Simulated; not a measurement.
# W2N monolayer under uniaxial strain along the armchair direction, normal to a, with the width clamped

Wanted: the shifts of the zone-centre modes of W2N monolayer with strain.

Main program and level: unnamed code; DFT PBE, scalar-relativistic, plane waves, PAW; PAW set soft_1.

## (1) The starting structure

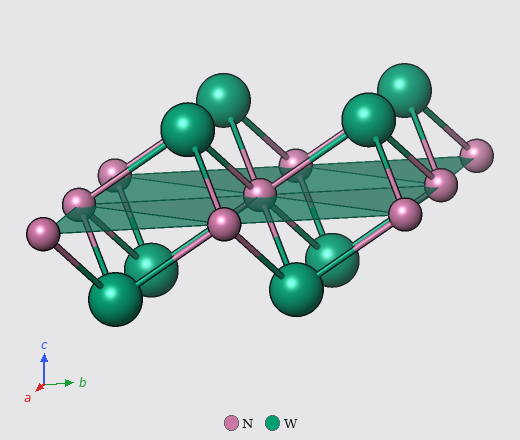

The starting structure, seen slightly off an axis (nitrogen pink, tungsten teal). 2×2×1 cells are drawn. Some periodic images of atoms are drawn too.

The cell holds 3 atoms: 1 N and 2 W. Cell: a = 2.900 Å, b = 2.900 Å, c = 28.600 Å, α = 90.0°, β = 90.0°, γ = 120.0°. Vacuum lies along c. The height across the vacuum is the one that the program set for its solve, not the one typed.

## (2) A rough relaxation first

A rough relaxation comes first, because large forces or stress need no tight tolerances yet. The program lengthens the typed cell of 20.0 Å along the normal to 28.6 Å, as its cut-off of the electrostatics needs, and moves no atom.

Input file input.yaml:

```yaml
crystal:
  lattice:
    - [2.9, 0.0, 0.0]
    - [-1.45, 2.51147, 0.0]
    - [0.0, 0.0, 20.0]
  atoms:
    - { symbol: "N", position: [0.0, 0.0, 0.5] }
    - { symbol: W, position: [0.333333, 0.666667, 0.56] }
    - { symbol: W, position: [0.666667, 0.333333, 0.44] }
  periodic: [true, true, false]
kpoints:
  mp_grid: { grid: [9, 9, 1] }
hamiltonian:
  xc: pbe
  pseudopotentials: { kind: paw, paw: { folder: soft_1 } }
scf:
  occupations: { method: gaussian, width: 0.1 }
output:
  forces: true
  stress: true
  eigenvalues: true
relax:
  adjacent_minimum: "off"
  f_tol: 0.05
  max_steps: 80
  cell: { stress_2d_tol: 0.02 }
```

Launch:

```bash
$ dft run input.yaml --threads 4 --pin off --max-ram 16384MiB --backend cpu --events-out ev --progress --plain --runs-dir out
```

Numbers of over 12 decimals in the logs are rounded to 6 here.

The log of the run:

```text
[...]
F+E_penalty+E_count = -21152.98171008 eV   max|allowed force component| = 9.214e-5 eV/Å   (the final SCF, on the basis selected at the relaxed cell)
  cell:  # Å, volume = 191.9412 Å³
    - [2.783785, 0, 0]
    - [-1.391893, 2.410829, 0]
    - [0, 0, 28.6]
  atoms:
    - { symbol: N, position: [0, 0, 0.349650] }
    - { symbol: W, position: [0.333333, 0.666667, 0.400292] }
    - { symbol: W, position: [0.666667, 0.333333, 0.299008] }
[key lines of the parts left out:]
SCF converged after 5 iterations
Free energy (F): -21152.981710 eV
Fermi energy:    -5.353171 eV
P = ½ c Tr σ = -0.0009 N/m
```

Wall time 13 s (4 threads of Arm Neoverse V1, shared host); peak memory 0.39 GiB; 45 s of CPU time.

This run has no spin polarisation although its electron count is odd.

The steps of the relaxation:

```csv
step,energy less that of the first step (eV),largest force component (eV/Å),volume (Å³)
1,0.0000,2.7524,208.30
2,-0.5250,0.9738,196.66
3,-0.5564,0.0334,185.27
4,-0.6008,0.1105,192.59
5,-0.6021,0.0090,192.01
6,-0.6021,0.0001,192.00
7*,-0.5994,0.0006,192.00
8,-0.5994,0.0001,191.94
9*,-0.5994,0.0001,191.94
```

Relaxation steps marked * repeat the geometry before them on a plane-wave basis chosen anew for their cell, so energy and pressure can jump there.

Forces are held to the 12 operations that the run works with; a distortion that breaks them can't arise in this run.

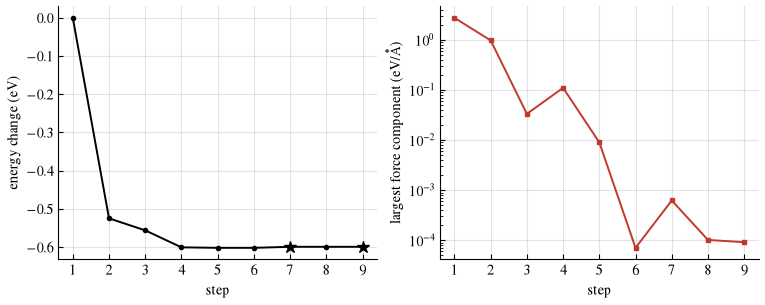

Energy and largest force along the relaxation. Stars mark steps on a basis chosen anew.

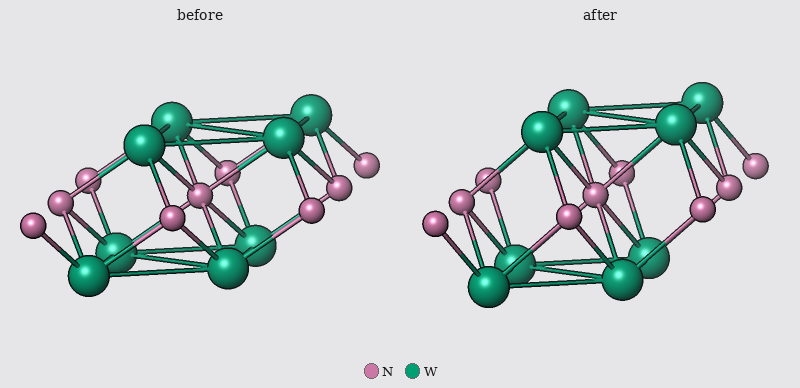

The structure before and after the relaxation, drawn at the same scale.

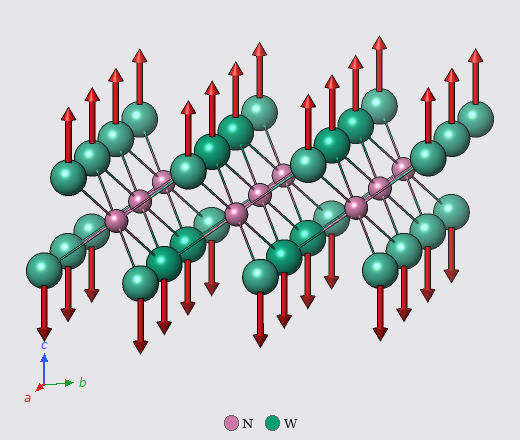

Displacements in the relaxation, exaggerated, measured against the changing cell; the longest in the cell stands for 0.25 Å. 2×2×1 cells are drawn. Some periodic images of atoms are drawn too.

```
cell as run  before  after  change
      a (Å)   2.900  2.784  -4.0 %
      b (Å)   2.900  2.784  -4.0 %
```

The atoms that moved most (Å, along periodic axes as changes of fractional coordinates times the final cell, across vacuum about the mean position):

```csv
atom,dx,dy,dz,length
W2,0.000,0.000,0.248,0.248
W3,0.000,0.000,-0.248,0.248
```

The relaxed structure:

```xyz
3
Lattice="2.7838 0.0000 0.0000 -1.3919 2.4108 0.0000 0.0000 0.0000 28.6000" Properties=species:S:1:pos:R:3
N     0.0000    0.0000   10.0000
W     0.0000    1.6072   11.4484
W     1.3919    0.8036    8.5516
```

Numbers from this step:

```yaml
gap_on_the_k_mesh: 0 eV
area_per_atom: 2.237 Å²
```

The relaxation ends with a largest force component of 9.2e-5 eV/Å.

## (3) Bringing the structure to rest

The cell and atoms are relaxed, since residual forces and stress would shift the frequencies.

input.yaml, the sections that differ from step 2:

```yaml
crystal:
  lattice:
    - [2.783785406, 0.0, 0.0]
    - [-1.391892703, 2.4108288803, 0.0]
    - [0.0, 0.0, 28.6]
  atoms:
    - { symbol: "N", position: [0.0, 0.0, 0.3496503497] }
    - { symbol: W, position: [0.3333333333, 0.6666666667, 0.4002922194] }
    - { symbol: W, position: [0.6666666667, 0.3333333333, 0.2990084799] }
  periodic: [true, true, false]
kpoints:
  mp_grid: { grid: [18, 18, 1] }
relax:
  adjacent_minimum: "off"
  f_tol: 0.005
  max_steps: 80
  cell: { stress_2d_tol: 0.02 }
# hamiltonian, scf, output: as in step 2
```

The log of the run:

```text
[...]
Crystal: 3 atoms, lattice volume = 191.941 Å³
Basis set: ecut = 420 eV, 3803 PW (Γ), exchange–correlation on 40×40×384 points (8 copies of the dense FFT grid, shifted against one another)
Bands: 21, of which v1, the nominal top of the filled ones, is band 17 counted from 1 (16 counted from 0)
Symmetry: 12 space group operations
[...]
k-points: 37 of 324
[...]
k-point 36: bands = [... 13 lower, -6.9134, -6.9134, -6.6538, -4.6458, -4.6458, -2.9955, -2.9955, -2.2901]
--- Relaxed structure (4 steps of the walk, 4 accepted, 1 SCFs on fresh bases) ---
[...]
cell:  # Å, volume = 191.3605 Å³
    - [2.779572, 0.0, 0]
    - [-1.389786, 2.407180, 0]
    - [0, 0, 28.6]
  atoms:
    - { symbol: N, position: [0, 0, 0.349650] }
    - { symbol: W, position: [0.333333, 0.666667, 0.400557] }
    - { symbol: W, position: [0.666667, 0.333333, 0.298744] }
[key lines of the parts left out:]
SCF converged after 6 iterations
Free energy (F): -21152.970762 eV
Fermi energy:    -5.302076 eV
P = ½ c Tr σ = -0.0053 N/m
```

Wall time 16 s (4 threads); peak memory 0.48 GiB; 61 s of CPU time.

The steps of the relaxation:

```
step  energy less that of the first step (eV)  largest force component (eV/Å)  volume (Å³)
   1                                   0.0000                          0.0637       191.94
   2                                  -0.0007                          0.0267       191.16
   3                                  -0.0007                          0.0332       191.47
   4                                  -0.0008                          0.0001       191.36
  5*                                  -0.0006                          0.0001       191.36
```

Relaxation steps marked * repeat the geometry before them on a plane-wave basis chosen anew for their cell, so energy and pressure can jump there.

The run keeps the 12 symmetry operations that it works with, so distortions that break them were not tested.

| cell as run | before | after | change |
| --- | --- | --- | --- |
| a (Å) | 2.784 | 2.780 | -0.2 % |
| b (Å) | 2.784 | 2.780 | -0.2 % |

The relaxed structure:

```xyz
3
Lattice="2.7796 0.0000 0.0000 -1.3898 2.4072 0.0000 0.0000 0.0000 28.6000" Properties=species:S:1:pos:R:3
N     0.0000    0.0000   10.0000
W     0.0000    1.6048   11.4559
W     1.3898    0.8024    8.5441
```

Numbers from this step:

```
area per atom : 2.23 Å²
```

The relaxation ends with a largest force component of 1.2e-4 eV/Å.

## (4) Tight relaxation

Phonons need small forces and stress, so the relaxation is finished with tight tolerances on 18×18×1 k points. The program lengthens the typed cell of 28.6 Å along the normal to 29.6 Å, as its cut-off of the electrostatics needs, and moves no atom.

Input file input.yaml:

```yaml
crystal:
  lattice:
    - [2.7795716256, 0.0, 0.0]
    - [-1.3897858128, 2.4071796394, 0.0]
    - [0.0, 0.0, 28.6]
  atoms:
    - { symbol: "N", position: [0.0, 0.0, 0.3496503497] }
    - { symbol: W, position: [0.3333333333, 0.6666666667, 0.4005568739] }
    - { symbol: W, position: [0.6666666667, 0.3333333333, 0.2987438254] }
  periodic: [true, true, false]
kpoints:
  mp_grid: { grid: [18, 18, 1] }
hamiltonian:
  xc: pbe
  pseudopotentials: { kind: paw, paw: { folder: soft_1 } }
scf:
  occupations: { method: methfessel_paxton, width: 0.2 }
output:
  forces: true
  stress: true
  eigenvalues: true
  write_density: true
  write_potential: true
  elf: true
  volumetric_format: npy
relax:
  adjacent_minimum: "off"
  f_tol: 0.001
  max_steps: 60
  cell: { stress_2d_tol: 0.002 }
```

The log of the run:

```text
[...]
Crystal: 3 atoms, lattice volume = 198.210 Å³
Basis set: ecut = 420 eV, 3891 PW (Γ), exchange–correlation on 40×40×400 points (8 copies of the dense FFT grid, shifted against one another)
Bands: 21, of which v1, the nominal top of the filled ones, is band 17 counted from 1 (16 counted from 0)
Symmetry: 12 space group operations
[...]
k-point 36: bands = [... 13 lower, -6.9093, -6.9093, -6.6495, -4.6401, -4.6401, -2.9933, -2.9933, -2.2825]
--- Relaxed structure (4 steps of the walk, 4 accepted, 1 SCFs on fresh bases) ---
[...]
cell:  # Å, volume = 198.2246 Å³
    - [2.779674, 0, 0]
    - [-1.389837, 2.407268, 0]
    - [0, 0, 29.6237063742]
  atoms:
    - { symbol: N, position: [0, 0, 0.337567] }
    - { symbol: W, position: [0.333333, 0.666667, 0.386700] }
    - { symbol: W, position: [0.666667, 0.333333, 0.288435] }
[key lines of the parts left out:]
SCF converged after 6 iterations
Free energy (F): -21152.964864 eV
Fermi energy:    -5.300290 eV
P = ½ c Tr σ = 0.0002 N/m
```

Run time: 17 s. Hardware: 4 threads; peak memory 0.49 GiB.

Little changed from the start: no atom moved by 0.005 Å and no cell edge by 0.1 %.

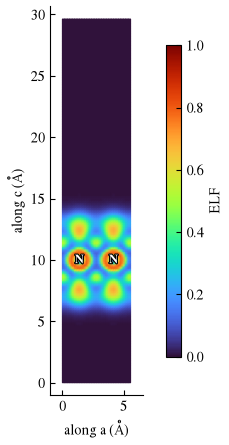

ELF in the ac plane at fractional y = 0.000, with atoms of N within 0.2 Å of it. It is the smooth field of the valence electrons, not physical close to the nuclei. The map starts off the cell's origin, so that atoms lie inside it.

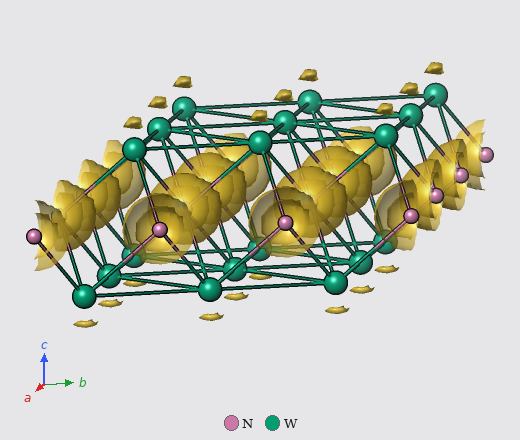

Surface of ELF = 0.73. 3×3×1 cells are drawn.

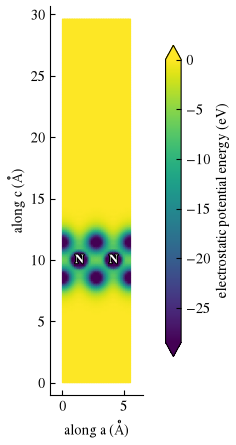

Electrostatic potential energy in the ac plane at fractional y = 0.000, with atoms of N within 0.2 Å of it. With pseudopotentials it is smooth inside the atoms' cores, unlike the true potential. The map starts off the cell's origin, so that atoms lie inside it.

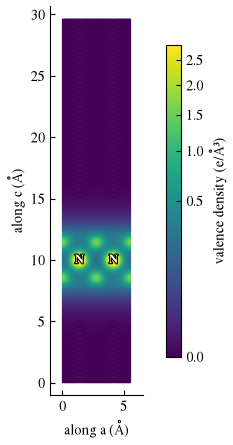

Valence density in the ac plane at fractional y = 0.000, with atoms of N within 0.2 Å of it. It is the smooth field of the valence electrons, not physical close to the nuclei. The map starts off the cell's origin, so that atoms lie inside it. The colour scale is stretched toward low values.

The largest force component left is 0.018 meV/Å, within the tolerances set.

## (5) Modes at rest

Phonons follow from the second derivative of the energy, found here by linear response.

The modes at rest are the reference of the series.

input.yaml, the sections that differ from step 4:

```yaml
crystal:
  lattice:
    - [2.7796736243, 0.0, 0.0]
    - [-1.3898368121, 2.4072679729, 0.0]
    - [0.0, 0.0, 29.6237063742]
  atoms:
    - { symbol: "N", position: [0.0, 0.0, 0.3375674831] }
    - { symbol: W, position: [0.3333333333, 0.6666666667, 0.3866995686] }
    - { symbol: W, position: [0.6666666667, 0.3333333333, 0.2884353976] }
  periodic: [true, true, false]
output:
  eigenvalues: true
phonons:
  method: dfpt
# kpoints, hamiltonian, scf: as in step 4
# relax: removed
```

The log of the run:

```text
Warning: crystal.symmetry: narrowed to the stabiliser of the run's FFT grids — unitary ops 12 → 6. A phonons.method: dfpt run fills in the rows of the dynamical matrix that it does not solve by its symmetry operations, which is exact only for operations that map its FFT grids onto themselves: filled in by any other, the frequencies could depend on the order in which like atoms are typed, or, by more than the grids' own error, on where the crystal sits among the grids' points. Excluded: 6 operations. The run can therefore solve more perturbations, solve them on more k-points, or both, and cost more. [rest of the remark cut]
[...]
Crystal: 3 atoms, lattice volume = 198.225 Å³
Basis set: ecut = 420 eV, 3891 PW (Γ), exchange–correlation on 40×40×400 points (8 copies of the dense FFT grid, shifted against one another)
Bands: 21, of which v1, the nominal top of the filled ones, is band 17 counted from 1 (16 counted from 0)
Symmetry: 12 space group operations
k-points: 91 of 324 (irreducible under 2 space group operations, time reversal used)
[...]
SCF iter   1: F=—  HF=-21154.823025 eV  |F-HF|=—  |Δ(HF+E_count)|=         —  Δρ=5.46e-2  dr2=7.90e0  ethr=3.10e-3  ⟨swp⟩=11.7  Hψ=15853  notcnv=0
[...]
SCF iter  12: F=-21152.964864 eV  HF=-21152.964864 eV  |F-HF|=3.64e-12  |Δ(HF+E_count)|=  2.51e-10  S|Δr|=    0.00e0  Δρ=3.71e-8  dr2=2.47e-12  ethr=1.00e-12  ⟨swp⟩=15.4  Hψ=16212  notcnv=0
SCF 1 converged in 12 iterations: F = -21152.964864 eV  dr2 = 2.47e-12
[...]
DFPT response loops at Γ: preconditioner auto → none (partly filled bands, converged f_vac=0.740); β = 0.50; Broyden in place of MSR1
SCF converged after 12 iterations
[...]
Free energy (F): -21152.964864 eV
[...]
Internal energy: -21152.966404 eV  (E = F + TS)
E sigma→0 (E₀):  -21152.965249 eV
Entropy (-TS):   0.001540 eV (0.513 meV/atom)
Fermi energy:    -5.300291 eV
[...]
--- Band table (eV; the first three rows and the last of 91) ---
  k-point 0: bands = [... 13 lower, -6.7051, -6.5628, -6.4336, -6.3027, -6.3027, -4.6199, -4.6199, -3.6163]
  k-point 1: bands = [... 13 lower, -6.9599, -6.6114, -6.5493, -6.1826, -6.0245, -4.7679, -4.6501, -3.5403]
  k-point 2: bands = [... 13 lower, -7.5378, -6.7432, -6.4376, -5.8270, -5.8197, -4.9958, -4.6501, -3.4021]
  k-point 90: bands = [... 13 lower, -7.2748, -7.0760, -6.6307, -5.1348, -4.0690, -3.6163, -2.2385, -2.0012]
--- Phonons (Γ-DFPT): 6 representative perturbations + reference, on 91 of 324 k-points (Σ response iterations 33) ---
  ASR residual: 7.946e-5 → 0.000e0 eV/Å²; symmetrization residual: 1.118e-5 eV/Å²
  The last average, over the group as it would stand without the narrowing to the FFT grids, took up to 6.837e-7 eV/Å² of the zone centre's force constants
  ASR residual per site (eV/Å²): 7.95e-5 4.88e-5 4.75e-5
  Γ frequencies (cm⁻¹): 0.00 0.00 0.00 88.10 88.10 147.13 305.55 305.55 573.85
  non-analytic LO–TO correction: not included (Born effective charges unavailable; polar crystals: no LO–TO splitting at Γ)
```

Wall time 91 s (4 threads); peak memory 1.3 GiB; 5.8 min of CPU time.

Numbers from this step:

```
sum-rule residual before enforcement                    : 7.95e-5 eV/Å²
point group                                             : -3m
highest optical mode at the zone centre (no LO-TO term) : 573.9 cm⁻¹
lowest optical zone-centre mode                         : 88.1 cm⁻¹
```

Patterns of degenerate modes are one choice out of their space. The modes at Γ (shares of kinetic energy by element, %):

```csv
mode,frequency (cm⁻¹),symmetry,N %,W %
1,0.0,acoustic,4,96
2,0.0,acoustic,4,96
3,0.0,acoustic,4,96
4,88.1,Eg,0,100
5,88.1,Eg,0,100
6,147.1,A1g,0,100
7,305.6,Eu,96,4
8,305.6,Eu,96,4
9,573.9,A2u,96,4
```

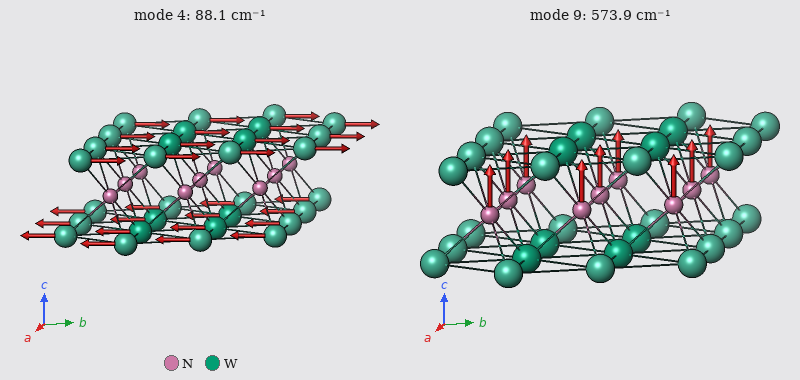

Displacement patterns of modes 4 and 9 at Γ; arrows are exaggerated. 2×2×1 cells are drawn. Some periodic images of atoms are drawn too.

Before it was imposed, the acoustic sum rule was missed by 7.9e-5 eV/Å². Small misses are needed for a sound result but don't prove that mesh and cutoff are converged. The lowest optical mode is real, 88.1 cm⁻¹.

## (6) Relaxation of a member: uniaxial strain of +5 % along the armchair direction, normal to a, with the width clamped

The cell takes a uniaxial strain of +5 % along the armchair direction, normal to a, with the width clamped. The cell is held, and the atoms relax in it.

input.yaml, the sections that differ from step 5:

```yaml
crystal:
  lattice:
    - [2.7796736243, 0.0, 0.0]
    - [-1.3898368121, 2.5276313714, 0.0]
    - [0.0, 0.0, 29.6237063742]
  atoms:
    - { symbol: "N", position: [0.0, 0.0, 0.3375674831] }
    - { symbol: W, position: [0.3256368641, 0.6512737281, 0.3849607716] }
    - { symbol: W, position: [0.6743631359, 0.3487262719, 0.2901741946] }
  periodic: [true, true, false]
output:
  forces: true
  stress: true
  eigenvalues: true
relax:
  adjacent_minimum: "off"
  f_tol: 0.001
  max_steps: 60
# kpoints, hamiltonian, scf: as in step 5
# phonons: removed
```

The log of the run:

```text
[...]
--- Relaxed structure (5 steps of the walk, 5 accepted, 0 SCFs on fresh bases) ---
  F+E_penalty+E_count = -21152.87321079 eV   max|allowed force component| = 1.538e-4 eV/Å
  cell:  # Å, volume = 208.1359 Å³
    - [2.7796736243, -2.7492832411184464e-11, 0.0]
    - [-1.389836812125, 2.527631, 0.0]
    - [0.0, 0.0, 29.6237063742]
  atoms:
    - { symbol: N, position: [0, 0, 0.337567] }
    - { symbol: W, position: [0.322795, 0.645590, 0.384481] }
    - { symbol: W, position: [0.677205, 0.354410, 0.290654] }
[key lines of the parts left out:]
SCF converged after 4 iterations
Free energy (F): -21152.873211 eV
Fermi energy:    -5.188712 eV
P = ½ c Tr σ = -5.7366 N/m
```

Wall time 32 s (4 threads); peak memory 0.62 GiB; 2.1 min of CPU time.

The steps of the relaxation:

```csv
step,energy less that of the first step (eV),largest force component (eV/Å)
1,0.0000,0.1736
2,-0.0027,0.0373
3,-0.0030,0.0199
4,-0.0031,0.0030
5,-0.0031,0.0002
```

The run keeps the 4 symmetry operations that it works with, so distortions that break them were not tested.

The atoms that moved most (Å):

```
atom     dx      dy      dz  length
  W2  0.000  -0.014  -0.014   0.020
  W3  0.000   0.014   0.014   0.020
```

Final coordinates:

```cif
data_structure
_symmetry_space_group_name_H-M 'P 1'
_symmetry_Int_Tables_number 1
_cell_length_a 2.7797
_cell_length_b 2.8845
_cell_length_c 29.6237
_cell_angle_alpha 90.000
_cell_angle_beta 90.000
_cell_angle_gamma 118.805
_cell_volume 208.14
loop_
_atom_site_label
_atom_site_type_symbol
_atom_site_fract_x
_atom_site_fract_y
_atom_site_fract_z
_atom_site_occupancy
N1 N 0.00000 0.00000 0.33757 1
W2 W 0.32279 0.64559 0.38448 1
W3 W 0.67721 0.35441 0.29065 1
```

This step gave:

| Item | Value |
| --- | --- |
| area per atom | 2.342 Å² |

The largest force component left is 0.15 meV/Å.

(Part 1 of 2 ends here.)

[Logs are printed without paths, hosts, clocks, repeated set-up lines and the standing remarks that a program may print on its own settings, such as how far it seeks lower states.]

[Hosts, paths, dates, database ids (printed as entryN), source tags and the programs' standing remarks are cut or masked in the printed files.]
